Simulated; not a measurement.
## Quasiparticle gap of GaAs (honeycomb monolayer)

How far does one-shot GW move the HSE06 gap of GaAs (honeycomb monolayer)?

Program: the unnamed code. Level of theory: HSE06, then G0W0 on it, plane waves, PAW. Results are calculated unless marked as measured.

### 1. The starting structure

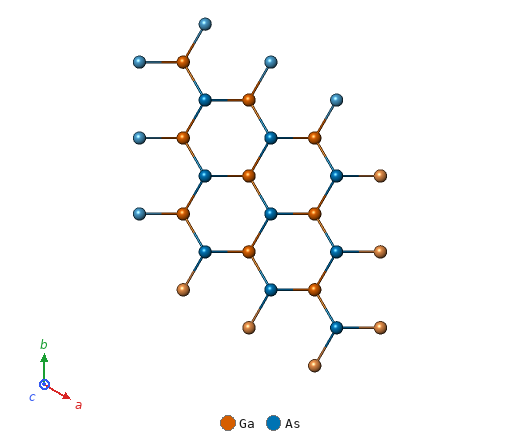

The starting structure, seen from above (gallium orange, arsenic blue). 3×3×1 cells are drawn. Some periodic images of atoms are drawn too.

The cell holds 2 atoms: 1 Ga and 1 As. Cell: a = 4.043 Å, b = 4.043 Å, c = 24.400 Å, α = 90.0°, β = 90.0°, γ = 120.0°. Vacuum lies along c.

The structure was relaxed with PBE. The runs that relaxed it are not among those shown. The Coulomb interaction is cut off across the vacuum.

### 2. HSE06 levels on the mesh and at the corners of the zone

The screened hybrid is the usual rung above semilocal functionals: a quarter of exact exchange, cut off beyond a few ångström.

This step: DFT, HSE06, plane waves, PAW; PAW set soft_1.

Contents of input.yaml:

```yaml
crystal:
  lattice:
    - [4.0434596899, 0.0, 0.0]
    - [-2.021729845, 3.5017388106, 0.0]
    - [0.0, 0.0, 24.4]
  atoms:
    - { symbol: Ga, position: [0.3333333333, 0.6666666667, 0.4880720305] }
    - { symbol: As, position: [0.6666666667, 0.3333333333, 0.5119279695] }
  periodic: [true, true, false]
kpoints:
  mp_grid: { grid: [3, 3, 1] }
  band_path:
    path: [[0.0, 0.0, 0.0], [0.5, 0.0, 0.0], [0.3333333333, 0.3333333333, 0.0]]
    npoints: 1
hamiltonian:
  xc: hse06
  pseudopotentials: { kind: paw, paw: { folder: soft_1 } }
scf:
  occupations: { method: fixed }
  n_extra_bands: 4
  convergence: { dr2_threshold: 1.0e-10 }
output:
  eigenvalues: true
  write_density: true
  write_potential: true
  elf: true
  volumetric_format: npy
```

Run with:

```
$ dft run input.yaml --threads 4 --pin off --max-ram 17510MiB --backend cpu --events-out ev --progress --plain --runs-dir out
```

Numbers of over 12 decimals in the logs are rounded to 6 here.

The log of the run:

```text
scf.n_extra_bands = 4 over 14 filled bands (N_el = 28.0): the run solves 18 bands
Engine: dft, aarch64-unknown-linux-gnu
Pseudopotentials: kind: paw
Pseudopotential: Ga, paw, valence charge 13, recommended cutoff 420 eV (normal), soft_1/Ga.paw
Pseudopotential: As, paw, valence charge 15, recommended cutoff 420 eV (normal), soft_1/As.paw
Functional definition: HSE06
  parameter a = 0.25
  parameter omega = 0.11/bohr
  exchange = pbe_x - a*pbe_x_sr(omega) + a*exact_x_sr(omega)
  correlation = pbe_c
davidson cushion auto → on  (no smearing: the cushion is to keep the highest requested band from converging to the state above it; pin scf.eigensolver.cushion to override)
Crystal: 2 atoms, lattice volume = 345.483 Å³
Basis set: ecut = 420 eV, 6789 PW (Γ)
Bands: 18, of which v1, the nominal top of the filled ones, is band 14 counted from 1 (13 counted from 0)
Symmetry: 6 space group operations
Space group: P3m1 (ITA 156), of the structure as read, at distance tolerance 7.0e-5 Å
k-points: 3 of 9 (time reversal used)
Non-local potential: Ga, projectors of the file, l = 0: 2, l = 1: 2, l = 2: 3, l = 3: 1
Non-local potential: As, projectors of the file, l = 0: 2, l = 1: 2, l = 2: 3, l = 3: 1
PAW form: soft (Blöchl's): semilocal exchange-correlation on the pseudo side does not see the compensation charge
PAW frozen core: Ga, regenerated for the run's functional, and the local potential with it (the file was generated under x = pbe(κ = 0.804, μ = 0.219515), c = pbe(β = 0.066725))
PAW frozen core: As, regenerated for the run's functional, and the local potential with it (the file was generated under x = pbe(κ = 0.804, μ = 0.219515), c = pbe(β = 0.066725))
PAW one-centre angular grid: Ga, 590 points (default); XC on 64 Gauss nodes
PAW one-centre angular grid: As, 590 points (default); XC on 64 Gauss nodes
Initial density: superposition of atomic densities (neutral atoms: chi_scale 0, normalization atom)
Initial wavefunctions: pseudopotential atomic-orbital guess
Functional: x = pbe(κ = 0.804, μ = 0.219515), c = pbe(β = 0.066725), warm-up for x = pbe(κ = 0.804, μ = 0.219515) + 0.25 (exact − pbe) at short range (hse, ω = 0.207870 Å⁻¹), c = pbe(β = 0.066725); HSE06 as pw.x's `hse` composes it (authors' and Libxc's form: `xc: wpbeh`)
iter 1 solved again at ethr=4.83e-3 eV; its pass at ethr=1.00e-1 eV (dr2=1.35e0 eV) is discarded
SCF iter   1: F=—  HF=-8639.065169 eV  |F-HF|=—  |Δ(HF+E_count)|=         —  Δρ=1.57e-2  dr2=1.38e0  ethr=4.83e-3  ⟨swp⟩=8.7  Hψ=323  notcnv=0
preconditioner: auto → none  [insulator: Δε(μ)=1.231 eV  Ē_g=14.269 eV  n_scr=18 (ndim 8)  ℏωp=8.5 eV  f_vac=0.789]
SCF iter   2: F=—  HF=-8638.908822 eV  |F-HF|=—  |Δ(HF+E_count)|=   1.56e-1  Δρ=8.73e-3  dr2=9.51e-1  ethr=4.83e-3  ⟨swp⟩=5.7  Hψ=153  notcnv=0  defer=2
SCF iter   3: F=—  HF=-8638.772245 eV  |F-HF|=—  |Δ(HF+E_count)|=   1.37e-1  Δρ=5.52e-3  dr2=2.29e-1  ethr=3.40e-3  ⟨swp⟩=4.0  Hψ=140  notcnv=0  defer=1
SCF iter   4: F=—  HF=-8638.740572 eV  |F-HF|=—  |Δ(HF+E_count)|=   3.17e-2  Δρ=2.40e-3  dr2=2.62e-2  ethr=8.17e-4  ⟨swp⟩=3.3  Hψ=132  notcnv=0
iter 5 solved again at ethr=3.16e-6 eV; its pass at ethr=9.36e-5 eV (dr2=8.86e-4 eV) is discarded
SCF iter   5: F=—  HF=-8638.738819 eV  |F-HF|=—  |Δ(HF+E_count)|=   1.75e-3  Δρ=7.78e-4  dr2=9.12e-4  ethr=3.16e-6  ⟨swp⟩=4.3  Hψ=341  notcnv=0
SCF iter   6: F=-8638.738969 eV  HF=-8638.738953 eV  |F-HF|=1.59e-5  |Δ(HF+E_count)|=   1.34e-4  Δρ=1.90e-4  dr2=5.80e-5  ethr=3.16e-6  ⟨swp⟩=3.3  Hψ=149  notcnv=0
SCF 1 stopped early in 6 iterations: F = -8638.738969 eV  dr2 = 5.80e-5
  greatest PAW one-centre occupation: 0.999 electrons in one spin orbital (limit 2), on the As atom at site 1 (counted from 0), in its partial waves of l = 2
Initial density: handed on by an earlier stage of this run
Initial wavefunctions: those handed on with the density
Functional: x = pbe(κ = 0.804, μ = 0.219515) + 0.25 (exact − pbe) at short range (hse, ω = 0.207870 Å⁻¹), c = pbe(β = 0.066725); HSE06 as pw.x's `hse` composes it (authors' and Libxc's form: `xc: wpbeh`)
Exchange kernel: α = 0.2500, screened, ω = 0.2079 Å⁻¹, Wigner–Seitz truncation, v(0) = 991.3197 eV·Å³, q-mesh 3×3×1, nearest image of the exchange supercell L = 12.13 Å, pair-density grid 20×20×100, without the augmentation charges, whose exchange is taken in its separable form by FFT convolution over the k-point mesh (sized by the pseudopotential files, 24×24×180 at the most)
Frozen-core exchange: fock
SCF iter   1: F=—  HF=-8640.401427 eV  |F-HF|=—  |Δ(HF+E_count)|=         —  Δρ=5.26e-3  dr2=4.75e-2  ethr=2.07e-6  ⟨swp⟩=13.7  Hψ=356  notcnv=0
preconditioner: auto → none  [insulator: Δε(μ)=1.926 eV  Ē_g=16.815 eV  n_scr=18 (ndim 8)  ℏωp=8.5 eV  f_vac=0.804]
SCF iter   2: F=—  HF=-8640.379504 eV  |F-HF|=—  |Δ(HF+E_count)|=   2.19e-2  Δρ=8.32e-4  dr2=3.15e-3  ethr=2.07e-6  ⟨swp⟩=6.3  Hψ=259  notcnv=0  defer=3
[...]
SCF 2 stopped early in 6 iterations: F = -8640.389035 eV  dr2 = 3.35e-6
hybrid outer 1: dexx = +1.203e-2 eV, tail = 6.76e-5 eV
Exchange kernel: α = 0.2500, screened, ω = 0.2079 Å⁻¹, Wigner–Seitz truncation, v(0) = 991.3197 eV·Å³, q-mesh 3×3×1, nearest image of the exchange supercell L = 12.13 Å, pair-density grid 20×20×100, without the augmentation charges, whose exchange is taken in its separable form by FFT convolution over the k-point mesh (sized by the pseudopotential files, 24×24×180 at the most)
Frozen-core exchange: fock
SCF iter   1: F=—  HF=-8640.389098 eV  |F-HF|=—  |Δ(HF+E_count)|=         —  Δρ=2.72e-5  dr2=2.65e-6  ethr=1.21e-6  ⟨swp⟩=6.0  Hψ=139  notcnv=0
preconditioner: auto → none  [insulator: Δε(μ)=1.982 eV  Ē_g=16.632 eV  n_scr=18 (ndim 8)  ℏωp=8.5 eV  f_vac=0.804]
SCF iter   2: F=—  HF=-8640.389099 eV  |F-HF|=—  |Δ(HF+E_count)|=   1.05e-6  Δρ=1.34e-5  dr2=6.71e-7  ethr=7.61e-9  ⟨swp⟩=5.3  Hψ=225  notcnv=0  defer=1
SCF iter   3: F=—  HF=-8640.389100 eV  |F-HF|=—  |Δ(HF+E_count)|=   1.49e-6  Δρ=4.68e-6  dr2=1.19e-7  ethr=1.54e-9  ⟨swp⟩=5.0  Hψ=192  notcnv=0  defer=1
iter 4 solved again at ethr=3.17e-11 eV; its pass at ethr=3.32e-10 eV (dr2=8.87e-9 eV) is discarded
SCF iter   4: F=—  HF=-8640.389100 eV  |F-HF|=—  |Δ(HF+E_count)|=   4.15e-8  Δρ=1.44e-6  dr2=1.50e-8  ethr=3.17e-11  ⟨swp⟩=4.3  Hψ=281  notcnv=0  defer=1
SCF iter   5: F=—  HF=-8640.389100 eV  |F-HF|=—  |Δ(HF+E_count)|=   3.74e-8  Δρ=9.57e-7  dr2=6.83e-9  ethr=3.09e-11  ⟨swp⟩=5.0  Hψ=186  notcnv=0  defer=1
SCF iter   6: F=—  HF=-8640.389100 eV  |F-HF|=—  |Δ(HF+E_count)|=   3.31e-9  Δρ=1.55e-7  dr2=6.84e-10  ethr=2.09e-11  ⟨swp⟩=3.7  Hψ=153  notcnv=0  defer=1
SCF iter   7: F=—  HF=-8640.389100 eV  |F-HF|=—  |Δ(HF+E_count)|=   4.03e-9  Δρ=3.22e-7  dr2=5.94e-10  ethr=1.00e-12  ⟨swp⟩=10.3  Hψ=248  notcnv=0
SCF iter   8: F=—  HF=-8640.389100 eV  |F-HF|=—  |Δ(HF+E_count)|=  1.60e-10  Δρ=1.11e-7  dr2=2.24e-10  ethr=1.00e-12  ⟨swp⟩=4.3  Hψ=184  notcnv=0
SCF iter   9: F=-8640.389100 eV  HF=-8640.389100 eV  |F-HF|=3.64e-12  |Δ(HF+E_count)|=  7.64e-11  Δρ=3.05e-8  dr2=4.28e-11  ethr=1.00e-12  ⟨swp⟩=3.3  Hψ=135  notcnv=0
SCF 3 converged in 9 iterations: F = -8640.389100 eV  dr2 = 4.28e-11
hybrid outer 2: dexx = +1.969e-6 eV, tail = 5.39e-8 eV, Δε = 3.18e-3 eV (about 1.14e-4 eV left of the loop's levels)
NSCF: frozen V_eff on 3 k-points
WARN: The output density's exchange-correlation potential varies sharply where the density is thin. Do not read a vacuum level from v_tot or v_xc, or from such a field of the output density. On a cell that repeats whose density bears no net charge and no dipole along the vacuum's axis use v_es (v_loc + v_h of the components); under efield.dipole_correction with no amplitude use v_es + v_field, which holds any externa [...]
hybrid SCF converged: 2 outer / 15 inner (+6 warm-up), last move |dexx| = 1.97e-6 eV, tail = 5.39e-8 eV
Stability not checked: this state was not tested for a lower state beside it, because the functional holds exact exchange (a hybrid, or Hartree-Fock), whose exchange loop this test does not read (fock_operator; see scf.lower_state_search)
Free energy (F): -8640.389100 eV
Frozen-core exchange: fock
Harris-Foulkes:  -8640.389100 eV  (|F-HF|=3.64e-12)
Internal energy: -8640.389100 eV  (E = F + TS)
E sigma→0 (E₀):  -8640.389100 eV
Fermi energy:    -5.506356 eV
--- Per-component energies (eV) ---
  E_band       = -741.031613
  E_kinetic    = 205.969008
  E_local      = -30889.975688  (includes V_loc(G=0)·N_el)
  E_nonlocal   = -487.879406
  E_hartree    = 15579.243231
  E_xc         = -106.812562
  E_vxc        = -102.430387  (∫ρ·V_xc dr)
  E_exx        = -108.963347  (= α·E_x^exact, valence–valence)
  E_paw        = -3922.605471  (= ΣΔE_a)
  E_vpaw       = -407.274752  (= ΣTr[D̂ρ^β])
  E_aug_tail   = -0.000217  (compensation charges beyond the density's cutoff)
  E_ewald      = 11091.283338
  E_core_change = -0.647986  (= ΣΔE_core)
  E_smearing   = -0.000000  (= −TS)
  E_closure    = 0.000000  (closes the sum)
  Σ components = -8640.389100   (vs F -8640.389100, Δ=0.00e0)
--- Band table (eV) ---
  k-point 0: bands = [... 10 lower, -17.7021, -8.2009, -5.7308, -5.7308, -3.5235, -1.5897, -0.1935, 0.3198]
  k-point 1: bands = [... 10 lower, -16.6817, -10.7625, -6.9309, -6.6537, -2.5273, -1.6288, 0.4203, 1.1866]
  k-point 2: bands = [... 10 lower, -15.8425, -11.9401, -8.9150, -5.5064, -3.0626, 0.5375, 2.0309, 2.2865]
  the weakly bound empty levels are not read free of the cell's end (exact_exchange)
```

Wall time 22 s (4 threads of Arm Neoverse V1, shared host); peak memory 0.96 GiB.

Numbers from this step:

| Property | Result |
| --- | --- |
| gap | 1.983 eV |
| valence top at | K |
| conduction bottom at | Γ |
| least direct gap | 2.207 eV |
| cell height | 24.4 Å |
| thickness between outer atoms | 0.5821 Å |
| ionisation potential (top face) | 5.966 eV |
| electron affinity (top face) | 3.983 eV |
| exact-exchange fraction | 0.25 |

The gap is indirect, with the least direct gap 0.22 eV higher.

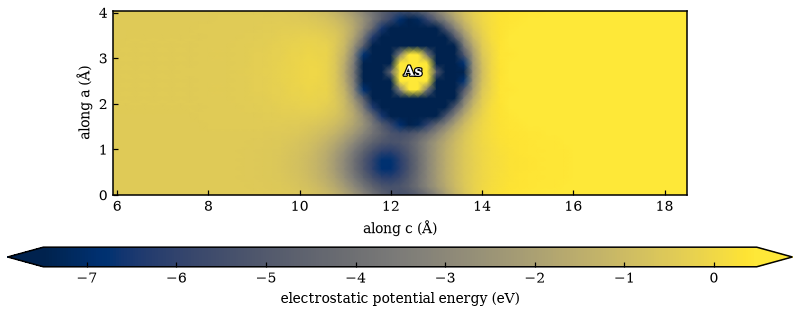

Electrostatic potential energy in the ca plane at fractional y = 0.333, with atoms of As within 0.2 Å of it. With pseudopotentials it is smooth inside the atoms' cores, unlike the true potential. The far vacuum is left out of the map.

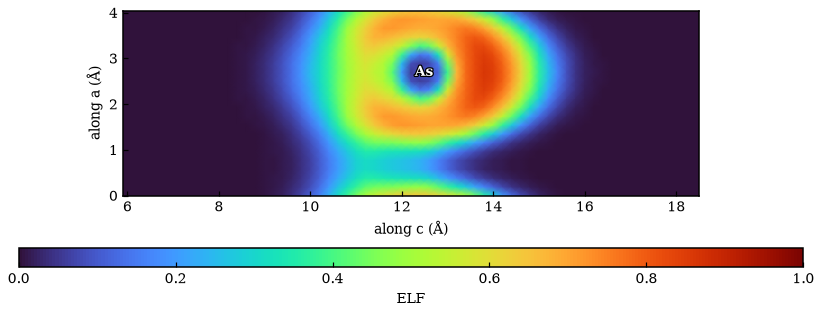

ELF in the ca plane at fractional y = 0.333, with atoms of As within 0.2 Å of it. It is the smooth field of the valence electrons, not physical close to the nuclei. The far vacuum is left out of the map.

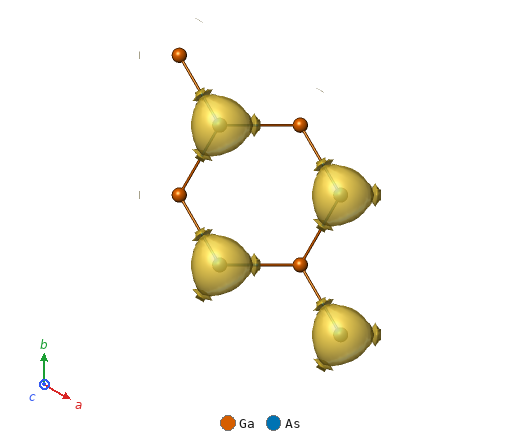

Surface of ELF = 0.78. 2×2×1 cells are drawn.

(Continued in part 2 of 2.)

[Paths, hosts, dates, memory and timing lines, banners, echoed tables and standing remarks are left out of the program output.]

[Logs are printed without paths, hosts, clocks, repeated set-up lines and the standing remarks that a program may print on its own settings, such as how far it seeks lower states.]

[Runs of the session that timed out or met a known fault of the program may be left out.]

[Cells called generated may have been cut or substituted from an entry of the Crystallography Open Database or the Materials Project.]

[Hosts, paths, dates, database ids (printed as entryN), source tags and the programs' standing remarks are cut or masked in the printed files.]
